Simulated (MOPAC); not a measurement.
# Run report: C2H7ClOSi (charge +1), geometry relaxation (part 1 of 2)

The run: geometry relaxation of C2H7ClOSi, charge +1, multiplicity 2. Method and program: PM6, unrestricted (MOPAC 23.2.5).

The geometry was optimised with PM6.

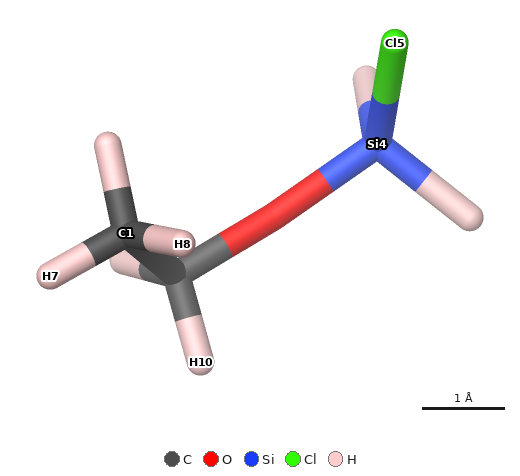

**Figure 1.** The starting structure (stick view, seen at a tilt; atoms are numbered from 1 in the order of the input).

## Key numbers

```csv
quantity,value
outcome,converged
total energy,−35.068637 hartree
dispersion energy,0.000000 hartree
heat of formation,57.81 kcal/mol
basis functions,37
largest force,0.001 eV/Å
⟨S²⟩,0.753
hardware,"1 thread of Arm Neoverse N1, 16 GiB of memory available, shared host"
wall time,1.5 s
peak memory,0.076 GiB
```

## Remarks

MOPAC's energies along a path are heats of formation.

## The input (input.mop)
```
PM6 CHARGE=1 UHF DOUBLET CYCLES=300 GNORM=0.05 DISP AUX(PRECISION=6) THREADS=1
PM6 optimise

C -1.438904 1 0.774154 1 -0.059338 1
C -0.899252 1 -0.626654 1 0.163381 1
O 0.513932 1 -0.573550 1 0.211625 1
Si 2.045348 1 -0.299506 1 0.239832 1
Cl 2.499661 1 1.670563 1 0.058585 1
H -1.061070 1 1.211002 1 -0.995102 1
H -2.534069 1 0.778179 1 -0.108498 1
H -1.138276 1 1.458378 1 0.747320 1
H -1.143817 1 -1.318509 1 -0.668476 1
H -1.215567 1 -1.059385 1 1.134554 1
H 2.530978 1 -0.770616 1 1.518637 1
H 2.619153 1 -1.011289 1 -0.881440 1
```

Run as:
```bash
mopac input.mop
```

## Log
```
MOPAC v23.2.5
PM6 CALCULATION RESULTS

 *  PM6        - The PM6 Hamiltonian to be used
 *  DOUBLET    - SPIN STATE DEFINED AS A DOUBLET
 *  UHF        - UNRESTRICTED HARTREE-FOCK CALCULATION
 *
 *
 *
 *                 CHARGE ON SYSTEM = +1
 *
 *
 *
 *  THREADS=1  - MULTI-THREADING NOT USED
 *  CYCLES=    - DO A MAXIMUM OF 300 STEPS
 *  GNORM      - EXIT WHEN GRADIENT NORM DROPS BELOW 0.050
 *  AUX        - OUTPUT AUXILIARY INFORMATION
 *  DISP       - PRINT DISPERSION AND HYDROGEN BOND ENERGIES
PM6 CHARGE=1 UHF DOUBLET CYCLES=300 GNORM=0.05 DISP AUX(PRECISION=6) THREADS=1
 PM6 optimise

   ATOM   CHEMICAL          X               Y               Z
  NUMBER   SYMBOL      (ANGSTROMS)     (ANGSTROMS)     (ANGSTROMS)

     1       C         -1.43890400  *   0.77415400  *  -0.05933800  *
     2       C         -0.89925200  *  -0.62665400  *   0.16338100  *
     3       O          0.51393200  *  -0.57355000  *   0.21162500  *
     4      Si          2.04534800  *  -0.29950600  *   0.23983200  *
     5      Cl          2.49966100  *   1.67056300  *   0.05858500  *
     6       H         -1.06107000  *   1.21100200  *  -0.99510200  *
     7       H         -2.53406900  *   0.77817900  *  -0.10849800  *
     8       H         -1.13827600  *   1.45837800  *   0.74732000  *
     9       H         -1.14381700  *  -1.31850900  *  -0.66847600  *
    10       H         -1.21556700  *  -1.05938500  *   1.13455400  *
    11       H          2.53097800  *  -0.77061600  *   1.51863700  *
    12       H          2.61915300  *  -1.01128900  *  -0.88144000  *

          CARTESIAN COORDINATES

    NO.       ATOM           X           Y           Z

     1         C         -1.4389      0.7742     -0.0593
     2         C         -0.8993     -0.6267      0.1634
     3         O          0.5139     -0.5735      0.2116
     4        Si          2.0453     -0.2995      0.2398
     5        Cl          2.4997      1.6706      0.0586
     6         H         -1.0611      1.2110     -0.9951
     7         H         -2.5341      0.7782     -0.1085
     8         H         -1.1383      1.4584      0.7473
     9         H         -1.1438     -1.3185     -0.6685
    10         H         -1.2156     -1.0594      1.1346
    11         H          2.5310     -0.7706      1.5186
    12         H          2.6192     -1.0113     -0.8814

           Empirical Formula: C2 H7 O Si Cl  =    12 atoms

      MOLECULAR POINT GROUP   :   Cs

 DOUBLET STATE CALCULATION

          UHF CALCULATION, NO. OF ALPHA ELECTRONS =   16
                           NO. OF BETA  ELECTRONS =   15

          Geometry optimization using EF

          DIAGONAL MATRIX USED AS START HESSIAN
```

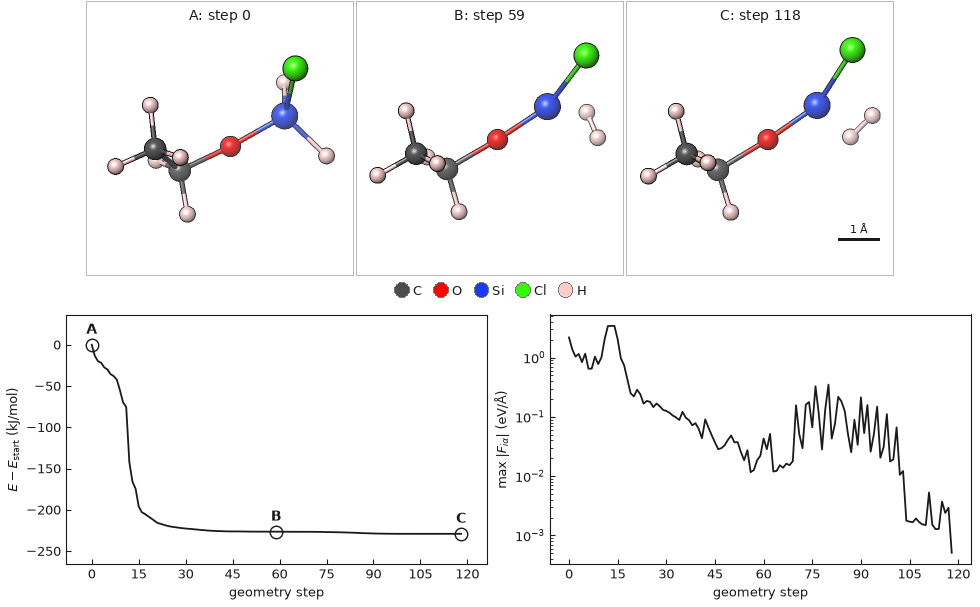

**Figure 2.** Frames of the relaxation (ball-and-stick view, seen at a tilt) above the curves, on which the letters mark them (steps are counted from 0).

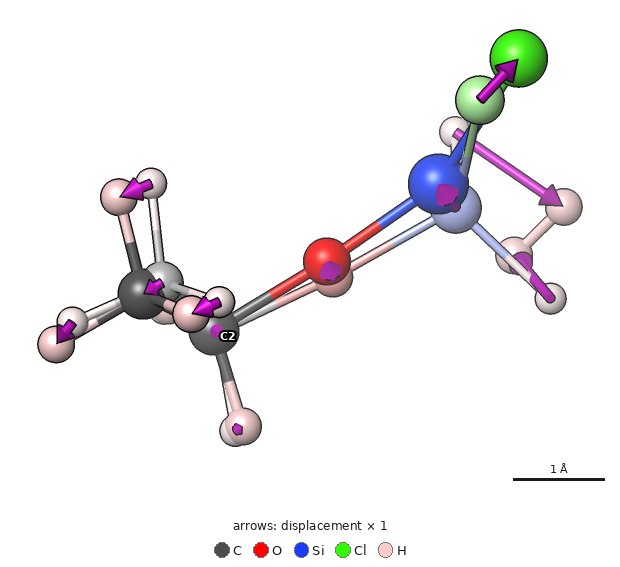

**Figure 3.** Start (faint) and end (solid) with the displacements as pink arrows, at true length (ball-and-stick view, seen at a tilt). The two geometries are laid on each other by the best rigid fit. The atom that moves furthest after the best rigid fit is H12 (1.48 Å). By element the largest moves are H 1.48 Å, Cl 0.65 Å, Si 0.53 Å, O 0.33 Å, C 0.25 Å. Among the contacts that change: H11–H12 2.414 → 0.802 Å, Si4–H11 1.447 → 1.956 Å, Si4–H12 1.447 → 1.942 Å, Si4–Cl5 2.030 → 1.936 Å. Bonds break: Si4–H11 (1.45 → 1.96 Å), Si4–H12 (1.45 → 1.94 Å). Among the angles that change: O3–Si4–Cl5 112.9° → 145.4°. Over 118 geometry steps the energy falls by 229.1 kJ/mol. Largest force component: 2.2 eV/Å at the start, 0.00051 eV/Å at the end. (Atoms are counted from 1 in the order of the input.)

```
 CYCLE:     1 TIME:   0.023 TIME LEFT:  2.00D  GRAD.:    85.513 HEAT:  112.5750
 CYCLE:     2 TIME:   0.008 TIME LEFT:  2.00D  GRAD.:    56.793 HEAT:  109.3030
 CYCLE:     3 TIME:   0.016 TIME LEFT:  2.00D  GRAD.:    46.909 HEAT:  107.7918
 CYCLE:     4 TIME:   0.023 TIME LEFT:  2.00D  GRAD.:    48.808 HEAT:  107.3621
 CYCLE:     5 TIME:   0.008 TIME LEFT:  2.00D  GRAD.:    41.720 HEAT:  106.0081
 CYCLE:     6 TIME:   0.016 TIME LEFT:  2.00D  GRAD.:    59.198 HEAT:  105.4123
 CYCLE:     7 TIME:   0.008 TIME LEFT:  2.00D  GRAD.:    29.377 HEAT:  104.0599
 CYCLE:     8 TIME:   0.016 TIME LEFT:  2.00D  GRAD.:    32.897 HEAT:  103.4938
 CYCLE:     9 TIME:   0.008 TIME LEFT:  2.00D  GRAD.:    44.832 HEAT:  102.4615
 CYCLE:    10 TIME:   0.016 TIME LEFT:  2.00D  GRAD.:    45.335 HEAT:  99.40994
[... 99 lines of further cycles ...]
 CYCLE:   110 TIME:   0.008 TIME LEFT:  2.00D  GRAD.:     0.064 HEAT:  57.81444
 CYCLE:   111 TIME:   0.008 TIME LEFT:  2.00D  GRAD.:     0.063 HEAT:  57.81443
 CYCLE:   112 TIME:   0.008 TIME LEFT:  2.00D  GRAD.:     0.207 HEAT:  57.81477
 CYCLE:   113 TIME:   0.008 TIME LEFT:  2.00D  GRAD.:     0.084 HEAT:  57.81439
 CYCLE:   114 TIME:   0.008 TIME LEFT:  2.00D  GRAD.:     0.068 HEAT:  57.81433
 CYCLE:   115 TIME:   0.016 TIME LEFT:  2.00D  GRAD.:     0.069 HEAT:  57.81424
 CYCLE:   116 TIME:   0.008 TIME LEFT:  2.00D  GRAD.:     0.190 HEAT:  57.81419
 CYCLE:   117 TIME:   0.008 TIME LEFT:  2.00D  GRAD.:     0.105 HEAT:  57.81405
 CYCLE:   118 TIME:   0.008 TIME LEFT:  2.00D  GRAD.:     0.131 HEAT:  57.81425
 CYCLE:   119 TIME:   0.008 TIME LEFT:  2.00D  GRAD.:     0.023 HEAT:  57.81401

     GRADIENT =  0.02323 IS LESS THAN CUTOFF =  0.05000

 -------------------------------------------------------------------------------
 PM6 CHARGE=1 UHF DOUBLET CYCLES=300 GNORM=0.05 DISP AUX(PRECISION=6) THREADS=1
 PM6 optimise

     GEOMETRY OPTIMISED USING EIGENVECTOR FOLLOWING (EF).
     SCF FIELD WAS ACHIEVED

                              PM6 CALCULATION

          FINAL HEAT OF FORMATION =         57.81401 KCAL/MOL =     241.89382 KJ/MOL

          TOTAL ENERGY            =     -22005.90221 KCAL/MOL = ELECTRONIC ENERGY + CORE-CORE REPULSION
          ENERGY OF ATOMS         =      22063.71622 KCAL/MOL
                              SUM =         57.81401 KCAL/MOL
          DISPERSION ENERGY       =          0.00000 KCAL/MOL
                              SUM =         57.81401 KCAL/MOL = FINAL HEAT OF FORMATION

          TOTAL ENERGY            =       -954.26624 EV
          ELECTRONIC ENERGY       =      -3130.74902 EV
          CORE-CORE REPULSION     =       2176.48278 EV
          COSMO AREA              =        145.22 SQUARE ANGSTROMS
          COSMO VOLUME            =        135.33 CUBIC ANGSTROMS

          GRADIENT NORM           =          0.02323          =       0.00671 PER ATOM
          IONIZATION POTENTIAL    =         12.718417 EV
          ALPHA SOMO LUMO (EV)    =        -12.718 -4.982
          BETA  SOMO LUMO (EV)    =        -15.997 -7.091
          NO. OF ALPHA ELECTRONS  =         16
          NO. OF BETA  ELECTRONS  =         15
          MOLECULAR WEIGHT        =        110.6152         POINT GROUP:  Cs

          MOLECULAR DIMENSIONS (Angstroms)

            Atom       Atom       Distance
            H    12    H     7     6.31610
           Cl     5    H    10     4.07799
            H     9    H     8     2.35307

          SCF CALCULATIONS        =        128

          WALL-CLOCK TIME         =      1.148 SECONDS
          COMPUTATION TIME        =      1.000 SECONDS

   ATOM   CHEMICAL          X               Y               Z
  NUMBER   SYMBOL      (ANGSTROMS)     (ANGSTROMS)     (ANGSTROMS)

     1       C         -1.74656644  *   0.61651960  *  -0.03702177  *
     2       C         -0.99374905  *  -0.67463242  *   0.13923936  *
     3       O          0.43326491  *  -0.37185322  *   0.18517058  *
     4      Si          1.85850115  *   0.09572542  *   0.20499925  *
     5      Cl          3.03664407  *   1.62238972  *   0.03102743  *
     6       H         -1.49267619  *   1.13964918  *  -0.97148622  *
     7       H         -2.83609354  *   0.43225082  *  -0.07543129  *
     8       H         -1.58600779  *   1.32591068  *   0.78894757  *
     9       H         -1.09894379  *  -1.37392437  *  -0.71515456  *
    10       H         -1.19749038  *  -1.18332297  *   1.10345722  *
    11       H          2.55742098  *  -1.69735023  *   0.55217060  *
    12       H          3.22235333  *  -1.24989008  *   0.52350733  *

                             CARTESIAN COORDINATES

   1    C       -1.746566435     0.616519604    -0.037021765
   2    C       -0.993749046    -0.674632415     0.139239359
   3    O        0.433264906    -0.371853221     0.185170580
   4   Si        1.858501146     0.095725416     0.204999251
   5   Cl        3.036644068     1.622389717     0.031027434
   6    H       -1.492676191     1.139649185    -0.971486218
   7    H       -2.836093545     0.432250824    -0.075431294
   8    H       -1.586007795     1.325910681     0.788947570
   9    H       -1.098943791    -1.373924366    -0.715154559
  10    H       -1.197490378    -1.183322970     1.103457219
  11    H        2.557420976    -1.697350228     0.552170598
  12    H        3.222353333    -1.249890080     0.523507329

           Empirical Formula: C2 H7 O Si Cl  =    12 atoms

      MOLECULAR POINT GROUP   :   Cs

          ALPHA EIGENVALUES
 -35.20332 -31.41692 -30.56759 -26.84859 -23.97252 -21.75564 -21.18603 -20.29845
 -19.14021 -18.00075 -17.10901 -16.87594 -16.72234 -16.63809 -16.01098 -12.71842
  -4.98168  -4.60702  -4.11438  -4.06335  -3.72727  -2.64277  -2.57117  -2.11877
  -0.05245   0.01709   0.95523   1.09399   1.44210   1.94131   2.03758   2.96748
  81.16812  81.30403  81.31572  81.71264  81.71315

           BETA EIGENVALUES
 -35.19598 -31.33480 -29.97471 -26.80934 -23.74984 -21.55041 -21.15072 -20.24881
 -18.71142 -17.97578 -17.06180 -16.82758 -16.63189 -16.52296 -15.99748  -7.09113
  -4.57575  -4.24379  -3.91126  -3.78651  -2.93398  -2.58681  -2.40196  -1.79941
  -0.00834   0.13208   1.02901   1.10868   1.51523   1.94677   2.03983   2.96921
  81.38832  81.47301  81.48460  81.74185  81.74212

              NET ATOMIC CHARGES AND DIPOLE CONTRIBUTIONS

  ATOM NO.   TYPE          CHARGE      No. of ELECS.   s-Pop       p-Pop       d-Pop
    1          C          -0.537928        4.5379     1.09016     3.44777
    2          C           0.107633        3.8924     1.11672     2.77565
    3          O          -0.374646        6.3746     1.62300     4.75165
    4         Si           0.650314        3.3497     1.29081     1.04075     1.01813
    5         Cl           0.044986        6.9550     1.99212     4.96074     0.00215
    6          H           0.186360        0.8136     0.81364
    7          H           0.201536        0.7985     0.79846
    8          H           0.186170        0.8138     0.81383
    9          H           0.147744        0.8523     0.85226
   10          H           0.147418        0.8526     0.85258
   11          H           0.129180        0.8708     0.87082
   12          H           0.111231        0.8888     0.88877
 DIPOLE           X         Y         Z       TOTAL
 POINT-CHG.     0.155    -3.744     0.608     3.796
 HYBRID         0.795    -0.269     0.104     0.845
 SUM            0.950    -4.013     0.712     4.185

          ATOMIC ORBITAL ELECTRON POPULATIONS

     Atom    s        px        py        pz      x^2-y^2     xz        z^2       yz        xy
    1  C   1.09016   1.16229   1.07303   1.21244
    2  C   1.11672   0.63774   1.00701   1.13089
    3  O   1.62300   1.37915   1.67585   1.69665
    4 Si   1.29081   0.39133   0.39515   0.25428   0.25695   0.19618   0.18227   0.07800   0.30473
    5 Cl   1.99212   1.63627   1.53983   1.78465   0.00049   0.00011   0.00037   0.00023   0.00095
    6  H   0.81364
    7  H   0.79846
    8  H   0.81383
    9  H   0.85226
   10  H   0.85258
   11  H   0.87082
   12  H   0.88877

                    (SZ)    =    0.500000
                    (S**2)  =    0.753112

          ATOMIC ORBITAL SPIN POPULATIONS

    Atom   Total    s     px     py     pz   x^2-y^2  xz     z^2    yz     xy
         Atomic
    1  C -0.0015 -0.000 -0.000 -0.001 -0.000
    2  C  0.0370  0.000  0.030  0.006  0.001
    3  O  0.0115  0.015  0.001  0.003 -0.008
    4 Si  0.7298  0.490  0.004  0.006  0.016  0.013  0.000  0.143  0.006  0.052
    5 Cl  0.1398  0.000  0.088  0.059 -0.008  0.000  0.000 -0.000  0.000  0.000
    6  H  0.0005  0.000
    7  H  0.0023  0.002
    8  H  0.0005  0.000
    9  H  0.0002  0.000
   10  H  0.0004  0.000
   11  H  0.0332  0.033
   12  H  0.0464  0.046

 *                    *
 * JOB ENDED NORMALLY *
 *                    *

 TOTAL JOB TIME:             1.16 SECONDS

 == MOPAC DONE ==
```

## Trajectory as extended XYZ (Å, eV, eV/Å), 18 of the 119 frames kept, from step=0 to step=118
```
12
Properties=species:S:1:pos:R:3:forces:R:3 step=0 energy=4.88172
C    -1.4389    0.7742   -0.0593    0.5206  -0.1719   0.0482
C    -0.8993   -0.6267    0.1634   -0.9929   0.1827  -0.0693
O     0.5139   -0.5736    0.2116    1.3589  -0.3395   0.0859
Si    2.0453   -0.2995    0.2398   -1.6318   2.1823  -0.2758
Cl    2.4997    1.6706    0.0586    0.1955  -0.8017   0.0874
H    -1.0611    1.2110   -0.9951   -0.1175   0.0416  -0.0643
H    -2.5341    0.7782   -0.1085   -0.1367   0.0074  -0.0068
H    -1.1383    1.4584    0.7473   -0.1210   0.0578   0.0396
H    -1.1438   -1.3185   -0.6685   -0.0038  -0.0840  -0.0580
H    -1.2156   -1.0594    1.1346   -0.0093  -0.0650   0.0792
H     2.5310   -0.7706    1.5186    0.4406  -0.4264   0.8457
H     2.6192   -1.0113   -0.8814    0.4975  -0.5834  -0.7119
12
Properties=species:S:1:pos:R:3:forces:R:3 step=7 energy=4.48792
C    -1.4121    0.7440   -0.0572   -0.1031   0.6495  -0.6286
C    -0.9371   -0.6477    0.1965   -0.0796  -0.5202  -0.2968
O     0.5111   -0.6484    0.2349    0.0292   0.2102  -0.0086
Si    1.9530   -0.1719    0.1198    0.2164   0.3839  -0.0034
Cl    2.5887    1.6817    0.1047    0.0302  -0.0827   0.0598
H    -1.0672    1.1862   -1.0338   -0.0984  -0.3115   0.4982
H    -2.5171    0.7813   -0.1366   -0.0070  -0.0495   0.0617
H    -1.1510    1.4671    0.7262    0.0271  -0.0127   0.0797
H    -1.1518   -1.3557   -0.6471   -0.1200   0.0704   0.1920
H    -1.2424   -1.0697    1.1704   -0.0740  -0.0528   0.1052
H     2.5452   -0.8422    1.5157    0.0091  -0.0667  -0.2097
H     2.6498   -1.1436   -0.7018    0.1700  -0.2179   0.1505
```
